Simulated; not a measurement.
# Ti₂CO₂: infrared lines

A single layer of Ti₂CO₂ with a hexagonal cell, 4.4 Å from its lowest to its highest nuclei, a = 3.029 Å in the plane. Zone-centre modes computed with PBE by linear response. Each line is drawn with a width of 12 cm⁻¹, chosen for the plot; the lines are those of transverse modes.

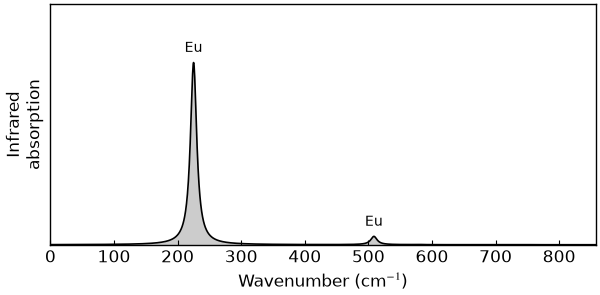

Of the 15 modes at the zone centre three are acoustic. The other 12 lie at eight frequencies. The strongest infrared line is the Eu one at 225.1 cm⁻¹. Away from the zone centre this structure has imaginary frequencies with PBE, so it isn't stable at this level.

Cost of the run (DFPT phonons, PBE, Ti2CO2, 5 atoms, k-mesh 18×18×1, cutoff 420 eV): 6 min of wall time on 4 threads of Arm Neoverse V1, shared host.
